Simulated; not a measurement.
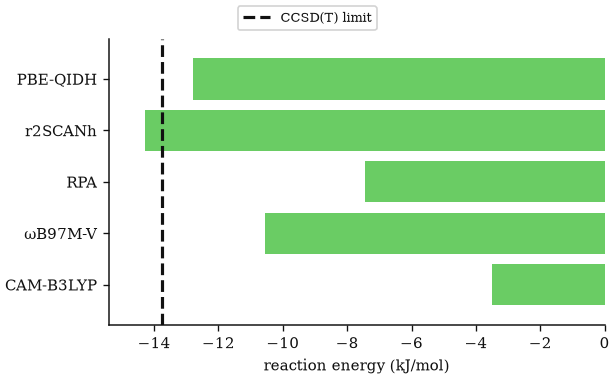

Electronic reaction energy of SiNH₂Br (N[Si]Br) [singlet] + HBr (Br) → SiBr₂ (Br[Si]Br) [singlet] + NH₃ (N) (SMILES in brackets) at several levels (functionals in def2-TZVPP unless a basis is named), isolated molecules at PBE0-D4 triple-zeta geometries, minima by their frequencies, no zero-point or thermal terms. The line is frozen-core CCSD(T) at the basis limit (MP2 extrapolated from triple and quadruple zeta, plus CCSD(T) less MP2 in a smaller set). PBE-QIDH and RPA hold a correlation term that converges slowly with the basis, so part of the distance to the limit is basis error. No dispersion term is added to PBE-QIDH, r2SCANh and CAM-B3LYP. The limit lies 5.6 kJ/mol from CCSD(T)/def2-TZVPP, so the line itself is uncertain by a part of that.

### What do zero-point energy and temperature add?

Zero-point change 7.8 kJ/mol; at 298.15 K and 1 bar the CCSD(T) limit plus thermal terms gives an enthalpy of reaction of −5.0 and a free energy of −6.5 kJ/mol (harmonic PBE0-D4 modes, ideal gas).

### Give the values.

```csv
level,kJ/mol,less CCSD(T) limit
PBE-QIDH,−12.8,1.0
r2SCANh,−14.3,−0.5
RPA,−7.4,6.3
ωB97M-V,−10.6,3.2
CAM-B3LYP,−3.5,10.3
CCSD(T) limit,−13.8,0.0
```

Caveats: no scalar relativity up to krypton; outer-core shells are correlated without core-valence functions, which makes the correlated values less sure.
